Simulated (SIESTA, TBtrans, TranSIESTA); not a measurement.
# Transport through Ag chain with one bond drawn out by 0.3 Å, first of a series, part 4 of 5

How does the conductance change along a series of junctions, the first being Ag chain with one bond drawn out by 0.3 Å? The current runs along the third cell vector; the first and last atoms are layers of the leads.

SIESTA 5.4.2, TranSIESTA 5.4.2 and TBtrans 5.4.2; PBEsol, numerical atomic orbitals (DZP), PseudoDojo norm-conserving files converted to PSML; Green functions with half-infinite leads (the session's first sound run).

So far, transmission at the Fermi level: step 4 (T(E) at 0 V, case stretch 0.3 Å) 0.978; step 10 (another cell, case stretch 0.7 Å, bias 0.5 V) 0.856; step 11 (another cell, case stretch 1.2 Å) 0.597; step 13 (another cell, case stretch 1.2 Å, bias 0.5 V) 0.581; step 14 (another cell, case stretch 1.8 Å) 0.276.

### 15. The open system under bias, case stretch 1.8 Å, bias 0.5 V

This step: PBEsol, numerical atomic orbitals (DZP), PseudoDojo norm-conserving files converted to PSML; open system by non-equilibrium Green functions (TranSIESTA 5.4.2).

At this level the bias starts from its own zero-bias density: 0.5 V.

Input file DEV.fdf:

```
SystemLabel DEV
NumberOfAtoms 10
NumberOfSpecies 1
%block ChemicalSpeciesLabel
  1 47 Ag
%endblock ChemicalSpeciesLabel
LatticeConstant 1.0 Ang
%block LatticeVectors
  9.000000 0.000000 0.000000
  0.000000 9.000000 0.000000
  0.000000 0.000000 28.400000
%endblock LatticeVectors
AtomicCoordinatesFormat Ang
%block AtomicCoordinatesAndAtomicSpecies
  4.500000 4.500000 1.330000 1
  4.500000 4.500000 3.990000 1
  4.500000 4.500000 6.650000 1
  4.500000 4.500000 9.310000 1
  4.500000 4.500000 11.970000 1
  4.500000 4.500000 16.430000 1
  4.500000 4.500000 19.090000 1
  4.500000 4.500000 21.750000 1
  4.500000 4.500000 24.410000 1
  4.500000 4.500000 27.070000 1
%endblock AtomicCoordinatesAndAtomicSpecies
XC.Functional GGA
XC.Authors PBEsol
PAO.BasisSize DZP
PAO.EnergyShift 0.01 Ry
PAO.SplitNorm 0.15
Mesh.Cutoff 300 Ry
ElectronicTemperature 300 K
Spin non-polarized
MaxSCFIterations 120
SCF.MustConverge true
SCF.DM.Tolerance 0.002
SCF.H.Tolerance 0.03 eV
TS.SCF.DM.Tolerance 0.0001
TS.SCF.H.Tolerance 3.675e-04 Ry
SCF.Mixer.Method Pulay
SCF.Mixer.Weight 0.1
SCF.Mixer.History 4
WriteMullikenPop 1
%block kgrid.MonkhorstPack
  1 0 0 0.0
  0 1 0 0.0
  0 0 6 0.0
%endblock kgrid.MonkhorstPack
%block TS.Elecs
  Left
  Right
%endblock TS.Elecs
%block TS.Elec.Left
  HS ELEC.TSHS
  DM-init bulk
  chemical-potential Left
  semi-inf-direction -A3
  electrode-position 1
  bulk true
  Eta 0.0001 eV
  Out-of-core true
  tbt.Out-of-core false
%endblock TS.Elec.Left
%block TS.Elec.Right
  HS ELEC.TSHS
  DM-init bulk
  chemical-potential Right
  semi-inf-direction +A3
  electrode-position end -1
  bulk true
  Eta 0.0001 eV
  Out-of-core true
  tbt.Out-of-core false
%endblock TS.Elec.Right
%block TS.ChemPots
  Left
  Right
%endblock TS.ChemPots
%block TS.ChemPot.Left
  mu V/2
  contour.eq
    begin
      C-Left
      T-Left
    end
%endblock TS.ChemPot.Left
%block TS.Contour.C-Left
  part circle
  from -110.0 eV + V/2 to -10 kT + V/2
  points 40
  method g-legendre
%endblock TS.Contour.C-Left
%block TS.Contour.T-Left
  part tail
  from prev to inf
  points 10
  method g-fermi
%endblock TS.Contour.T-Left
%block TS.ChemPot.Right
  mu -V/2
  contour.eq
    begin
      C-Right
      T-Right
    end
%endblock TS.ChemPot.Right
%block TS.Contour.C-Right
  part circle
  from -110.0 eV - V/2 to -10 kT - V/2
  points 40
  method g-legendre
%endblock TS.Contour.C-Right
%block TS.Contour.T-Right
  part tail
  from prev to inf
  points 10
  method g-fermi
%endblock TS.Contour.T-Right
TS.Elecs.Neglect.Principal true
TS.Contours.Eq.Pole 2.5 eV
%block TS.Contours.nEq
  neq
%endblock TS.Contours.nEq
%block TS.Contour.nEq.neq
  part line
  from -|V|/2 - 5 kT to |V|/2 + 5 kT
  delta 0.02 eV
  method mid-rule
%endblock TS.Contour.nEq.neq
SaveElectrostaticPotential true
DM.UseSaveDM true
SolutionMethod transiesta
TS.Voltage 0.5 eV
TS.SCF.dQ.Converge false
TS.Contours.nEq.Eta 0.005 eV
```

The run is started by

```sh
$ OMP_NUM_THREADS=1 mpirun -n 4 siesta DEV.fdf > s3.scf0.5.out
```

Output:

```text
[...]
initatomlists: Number of atoms, orbitals, and projectors:     10   190   180
siesta: k-grid: Number of k-points = 4
ts: Voltage                                         =    0.5000 Volts
Attempting to read DM, EDM from TSDE file... Succeeded...
InitMesh: MESH = 96 x 96 x 300 = 2764800
[...]
iscf     Eharris(eV)        E_KS(eV)     FreeEng(eV)     dDmax    Ef(eV) dHmax(eV)
[...]
ts-scf:    7   -50463.374428   -50463.371842   -50463.371842  0.003696 -4.317791  0.003505
ts-q:    75.669    56.639     0.329    56.639     0.320 -0.422E-01
[...]
ts-q:    75.669    56.639     0.329    56.639     0.320 -0.422E-01
ts-scf:   10   -50463.370745   -50463.370703   -50463.370703  0.000017 -4.317791  0.000375
[...]
SCF Convergence by DM+H criterion
max |DM_out - DM_in|         :     0.0000171396
max |H_out - H_in|      (eV) :     0.0003751401
     Q(TS) - Q(dev)          :    -0.0422160107
SCF cycle converged after 10 iterations
Total charge                  [Q]  :    189.95778
Excess charge                [dQ]  : -4.22160E-02
siesta:         Total =  -42109.653087
siesta:         Fermi =      -4.317791
dhscf: Vacuum level (max, mean) =    0.299227   -0.081821 eV
Job completed
```

It took 9.9 s on 4 MPI ranks of Arm Neoverse V1, shared host; peak memory 0.97 GiB.

The open region is not held to a fixed charge; it ends 0.042 electron under neutrality, which can shift levels. Over a third of the bias falls in the electrode layers or within 2 Å of them; a longer scattering region was not tried.

### 16. Transmission and current under bias, case stretch 1.8 Å, bias 0.5 V

This step: PBEsol, numerical atomic orbitals (DZP), PseudoDojo norm-conserving files converted to PSML; open system by non-equilibrium Green functions (TBtrans 5.4.2).

Input file TBT.fdf:

```
TS.Voltage 0.5 eV
%block TBT.k
  1 0 0 0.0
  0 1 0 0.0
  0 0 1 0.0
%endblock TBT.k
%block TBT.Contour.line
  from -2.0125 eV to 2.0125 eV
  delta 0.025 eV
  method mid-rule
%endblock TBT.Contour.line
TBT.T.Bulk true
TBT.DOS.Gf true
TBT.T.Eig 3
TBT.Elecs.Eta 0.0001 eV
TBT.DOS.A true
TBT.Current.Orb true
%include DEV.fdf
```

The run is started by

```sh
$ OMP_NUM_THREADS=1 mpirun -n 4 tbtrans TBT.fdf > s3.tbt0.5.out
```

Output:

```text
[set-up: chosen lines alone; mixer, timer, moment and ruler lines and repeats of a warning are left out throughout]
                           *  WELCOME TO TBtrans  *
reinit: Reading from file TBT.fdf
reinit: System Label: DEV
tbt: Number of transport k-points = 1
tbt: Electronic temperature (reference)             =  300.0000 K
tbt: Voltage                                        =    0.5000 Volts
tbt:           >> Electrodes <<
tbt: >> Left
tbt:   Chemical shift                               =    0.250000 eV
tbt:   Electronic temperature                       =  300.000000 K
[...]
tbt:   Chemical shift                               =   -0.250000 eV
tbt:   Electronic temperature                       =  300.000000 K
tbt:   Electrode self-energy imaginary Eta          =  0.1000E-03 eV
ts:              >> TBtrans contour <<
 Left principal cell is perfect!
 Right principal cell is perfect!
Region (4): [A]-device
  [ 4 -- 7 ]
  [ 1 -- 3 ]
  [ 4 -- 5 ]
  [ 8 -- 10 ]
  [ 6 -- 7 ]
Region (3): [TRI] device region
tbt: [memory] sum of electrode and sparse: 595.688 kB
tbt: Estimated file size of DEV.TBT.nc: 2.265 MB
[...]
Currents (ensure entire Fermi function window):
Left -> Right, V [V] / I [A]: 0.500000     V / 0.505170E-05 A
Left -> Right, V [V] / P [W]: 0.500000     V / -.120559E-05 W
```

Elapsed: 1.5 s, on 4 MPI ranks; peak memory 0.21 GiB.

The current is 10.1 μA for both spins, so I/V is 0.261 G0. TBtrans prints one spin, half of that. By hand: Landauer's sum over the window from -0.25 to 0.25 eV: T at five even points is 0.224, 0.246, 0.263, 0.278, 0.289, Simpson's rule gives a mean of 0.261, and I ≈ 77.48 µS × 0.261 × 0.5 V = 10.1 μA, with sharp Fermi edges.

### 17. Transmission at zero bias, case stretch 2.5 Å

Changed here: stretch 2.5 Å. The self-consistent run for this step, of the same form as before, is left out; it ended after 21 cycles with 0.047 electron out of balance.

Edit TBT.fdf of step 16 so:

```diff
@@ -1,2 +1,2 @@
-TS.Voltage 0.5 eV
+TS.Voltage 0 eV
 %block TBT.k
```

The run is started by

```sh
$ OMP_NUM_THREADS=1 mpirun -n 4 tbtrans TBT.fdf > s4.tbt0.out
```

Output:

```text
[set-up: chosen lines alone; mixer, timer, moment and ruler lines and repeats of a warning are left out throughout]
                           *  WELCOME TO TBtrans  *
reinit: Reading from file TBT.fdf
reinit: System Label: DEV
tbt: Number of transport k-points = 1
tbt: Electronic temperature (reference)             =  300.0000 K
tbt: No applied bias
tbt:           >> Electrodes <<
tbt: >> Left
tbt:   Chemical shift                               =    0.000000 eV
tbt:   Electronic temperature                       =  300.000000 K
[...]
tbt:   Chemical shift                               =    0.000000 eV
tbt:   Electronic temperature                       =  300.000000 K
tbt:   Electrode self-energy imaginary Eta          =  0.1000E-03 eV
ts:              >> TBtrans contour <<
 Left principal cell is perfect!
 Right principal cell is perfect!
Region (4): [A]-device
  [ 4 -- 7 ]
  [ 1 -- 3 ]
  [ 4 -- 5 ]
  [ 8 -- 10 ]
  [ 6 -- 7 ]
Region (4): [TRI] device region
tbt: [memory] sum of electrode and sparse: 576.695 kB
tbt: Estimated file size of DEV.TBT.nc: 2.034 MB
[...]
Currents (ensure entire Fermi function window):
Left -> Right, V [V] / I [A]:  0.00000     V /  0.00000     A
Left -> Right, V [V] / P [W]:  0.00000     V /  0.00000     W
```

The job ended after 1.5 s (4 MPI ranks; peak memory 0.21 GiB).

The conductance is 0.0768 G0, 0.079 times that of the case stretch 0.3 Å. At the Fermi level one eigenchannel carries it, with T = 0.077. The thermopower is negative, since T(E) rises through the Fermi level. By hand: Mott's formula S = −(π²k²T/3e) d ln T/dE has the factor 7.33 µV/K × eV at 300 K; T(−0.05 eV) = 0.07622 and T(+0.05 eV) = 0.07740 give a slope of 0.153 per eV and S ≈ -1.12 µV/K, against -1.15 from the full integral.

### 18. The open system under bias, case stretch 2.5 Å, bias 0.5 V

This step: PBEsol, numerical atomic orbitals (DZP), PseudoDojo norm-conserving files converted to PSML; open system by non-equilibrium Green functions (TranSIESTA 5.4.2).

At this level the bias starts from its own zero-bias density: 0.5 V.

Edit DEV.fdf of step 15 so:

```diff
@@ -10,3 +10,3 @@
   0.000000 9.000000 0.000000
-  0.000000 0.000000 28.400000
+  0.000000 0.000000 29.100000
 %endblock LatticeVectors
@@ -19,7 +19,7 @@
   4.500000 4.500000 11.970000 1
-  4.500000 4.500000 16.430000 1
-  4.500000 4.500000 19.090000 1
-  4.500000 4.500000 21.750000 1
-  4.500000 4.500000 24.410000 1
-  4.500000 4.500000 27.070000 1
+  4.500000 4.500000 17.130000 1
+  4.500000 4.500000 19.790000 1
+  4.500000 4.500000 22.450000 1
+  4.500000 4.500000 25.110000 1
+  4.500000 4.500000 27.770000 1
 %endblock AtomicCoordinatesAndAtomicSpecies
```

The run is started by

```sh
$ OMP_NUM_THREADS=1 mpirun -n 4 siesta DEV.fdf > s4.scf0.5.out
```

Output:

```text
[...]
initatomlists: Number of atoms, orbitals, and projectors:     10   190   180
siesta: k-grid: Number of k-points = 4
ts: Voltage                                         =    0.5000 Volts
Attempting to read DM, EDM from TSDE file... Succeeded...
InitMesh: MESH = 96 x 96 x 320 = 2949120
[...]
iscf     Eharris(eV)        E_KS(eV)     FreeEng(eV)     dDmax    Ef(eV) dHmax(eV)
[...]
ts-scf:    8   -50463.344636   -50463.344763   -50463.344763  0.000173 -4.310867  0.002174
ts-q:    75.671    56.639     0.324    56.639     0.318 -0.470E-01
[...]
ts-q:    75.671    56.639     0.324    56.639     0.318 -0.470E-01
ts-scf:   11   -50463.344329   -50463.344316   -50463.344316  0.000024 -4.310867  0.000306
[...]
SCF Convergence by DM+H criterion
max |DM_out - DM_in|         :     0.0000244816
max |H_out - H_in|      (eV) :     0.0003059065
     Q(TS) - Q(dev)          :    -0.0469864695
SCF cycle converged after 11 iterations
Total charge                  [Q]  :    189.95301
Excess charge                [dQ]  : -4.69865E-02
siesta:         Total =  -42109.626700
siesta:         Fermi =      -4.310867
dhscf: Vacuum level (max, mean) =    0.299228   -0.115474 eV
Job completed
```

Run time: 11 s. Hardware: 4 MPI ranks; peak memory 0.99 GiB.

The open region is not held to a fixed charge; it ends 0.047 electron under neutrality, which can shift levels.

### 19. Transmission and current under bias, case stretch 2.5 Å, bias 0.5 V

This step: PBEsol, numerical atomic orbitals (DZP), PseudoDojo norm-conserving files converted to PSML; open system by non-equilibrium Green functions (TBtrans 5.4.2).

Edit TBT.fdf of step 17 so:

```diff
@@ -1,2 +1,2 @@
-TS.Voltage 0 eV
+TS.Voltage 0.5 eV
 %block TBT.k
```

The run is started by

```sh
$ OMP_NUM_THREADS=1 mpirun -n 4 tbtrans TBT.fdf > s4.tbt0.5.out
```

Output:

```text
[set-up: chosen lines alone; mixer, timer, moment and ruler lines and repeats of a warning are left out throughout]
                           *  WELCOME TO TBtrans  *
reinit: Reading from file TBT.fdf
reinit: System Label: DEV
tbt: Number of transport k-points = 1
tbt: Electronic temperature (reference)             =  300.0000 K
tbt: Voltage                                        =    0.5000 Volts
tbt:           >> Electrodes <<
tbt: >> Left
tbt:   Chemical shift                               =    0.250000 eV
tbt:   Electronic temperature                       =  300.000000 K
[...]
tbt:   Chemical shift                               =   -0.250000 eV
tbt:   Electronic temperature                       =  300.000000 K
tbt:   Electrode self-energy imaginary Eta          =  0.1000E-03 eV
ts:              >> TBtrans contour <<
 Left principal cell is perfect!
 Right principal cell is perfect!
Region (4): [A]-device
  [ 4 -- 7 ]
  [ 1 -- 3 ]
  [ 4 -- 5 ]
  [ 8 -- 10 ]
  [ 6 -- 7 ]
Region (4): [TRI] device region
tbt: [memory] sum of electrode and sparse: 576.695 kB
tbt: Estimated file size of DEV.TBT.nc: 2.034 MB
[...]
Currents (ensure entire Fermi function window):
Left -> Right, V [V] / I [A]: 0.500000     V / 0.141554E-05 A
Left -> Right, V [V] / P [W]: 0.500000     V / -.342573E-06 W
```

Run time: 1.5 s. Hardware: 4 MPI ranks; peak memory 0.21 GiB.

The current is 2.83 μA for both spins, so I/V is 0.0731 G0. TBtrans prints one spin, half of that. By hand: Landauer's sum over the window from -0.25 to 0.25 eV: T at five even points is 0.0654, 0.0702, 0.0739, 0.0764, 0.0782, Simpson's rule gives a mean of 0.0731, and I ≈ 77.48 µS × 0.0731 × 0.5 V = 2.83 μA, with sharp Fermi edges.

### 20. Transmission at zero bias, box 9 × 9 × 29.8 Å, case stretch 3.2 Å

Changed here: stretch 3.2 Å. The self-consistent run for this step, of the same form as before, is left out; it ended after 21 cycles with 0.050 electron out of balance.

Edit TBT.fdf of step 19 so:

```diff
@@ -1,2 +1,2 @@
-TS.Voltage 0.5 eV
+TS.Voltage 0 eV
 %block TBT.k
```

The run is started by

```sh
$ OMP_NUM_THREADS=1 mpirun -n 4 tbtrans TBT.fdf > s5.tbt0.out
```

Output:

```text
[set-up: chosen lines alone; mixer, timer, moment and ruler lines and repeats of a warning are left out throughout]
                           *  WELCOME TO TBtrans  *
reinit: Reading from file TBT.fdf
reinit: System Label: DEV
tbt: Number of transport k-points = 1
tbt: Electronic temperature (reference)             =  300.0000 K
tbt: No applied bias
tbt:           >> Electrodes <<
tbt: >> Left
tbt:   Chemical shift                               =    0.000000 eV
tbt:   Electronic temperature                       =  300.000000 K
[...]
tbt:   Chemical shift                               =    0.000000 eV
tbt:   Electronic temperature                       =  300.000000 K
tbt:   Electrode self-energy imaginary Eta          =  0.1000E-03 eV
ts:              >> TBtrans contour <<
 Left principal cell is perfect!
 Right principal cell is perfect!
Region (4): [A]-device
  [ 4 -- 7 ]
  [ 1 -- 3 ]
  [ 4 -- 5 ]
  [ 8 -- 10 ]
  [ 6 -- 7 ]
Region (4): [TRI] device region
tbt: [memory] sum of electrode and sparse: 576.594 kB
tbt: Estimated file size of DEV.TBT.nc: 2.032 MB
[...]
Currents (ensure entire Fermi function window):
Left -> Right, V [V] / I [A]:  0.00000     V /  0.00000     A
Left -> Right, V [V] / P [W]:  0.00000     V /  0.00000     W
```

Wall time 1.5 s (4 MPI ranks); peak memory 0.22 GiB.

The conductance is 0.00995 G0, 0.010 times that of the case stretch 0.3 Å. At the Fermi level one eigenchannel carries it, with T = 0.0100.

### 21. The series together

The runs compared:

| case | conductance (G₀) | thermopower (μV/K) |
| --- | --- | --- |
| stretch 0.3 Å | 0.9783 | -0.1467 |
| stretch 0.7 Å | 0.8636 | -0.7286 |
| stretch 1.2 Å | 0.5968 | -1.740 |
| stretch 1.8 Å | 0.2754 | -2.157 |
| stretch 2.5 Å | 0.07681 | -1.155 |
| stretch 3.2 Å | 0.009950 | -0.7123 |

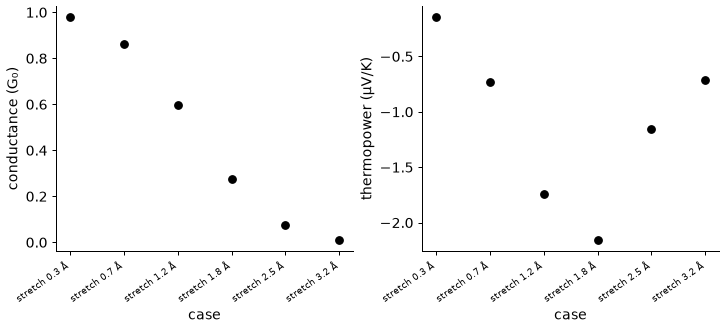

The series as plots.

The runs together. Transmission against energy, zero at the Fermi level:

```csv
energy (eV),stretch 0.3 Å,stretch 0.7 Å,stretch 1.2 Å,stretch 1.8 Å,stretch 2.5 Å,stretch 3.2 Å
-2.000,2.18,0.741,0.0749,0.00455,3.6e-4,2.3e-6
-1.500,0.632,0.192,0.0267,7.3e-4,1.1e-4,6.8e-8
-1.000,0.588,0.181,0.0583,0.0228,0.00912,0.00143
-0.500,0.953,0.761,0.447,0.190,0.0575,0.00775
0.000,0.978,0.864,0.597,0.276,0.0769,0.00996
0.500,0.984,0.889,0.641,0.301,0.0796,0.0101
1.000,0.987,0.906,0.678,0.328,0.0860,0.0109
1.500,0.991,0.928,0.731,0.379,0.102,0.0131
2.000,0.995,0.954,0.804,0.462,0.133,0.0175
```

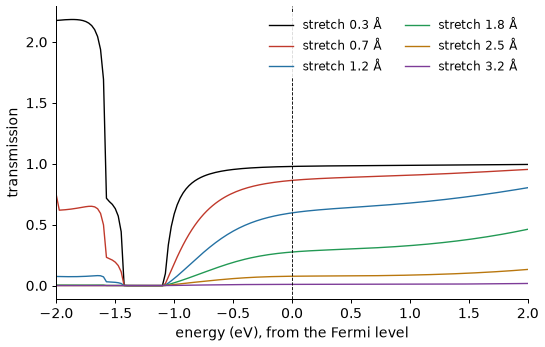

Transmission, plotted against energy.

(Continued in part 5 of 5.)

[Logs are printed without paths, hosts, clocks, repeated set-up lines and the standing remarks that a program may print on its own settings, such as how far it seeks lower states.]

[Hosts, paths, dates, database ids (printed as entryN), source tags and the programs' standing remarks are cut or masked in the printed files.]

[The hand estimate by Mott's formula is printed only where it lies within 25 % of the full integral.]
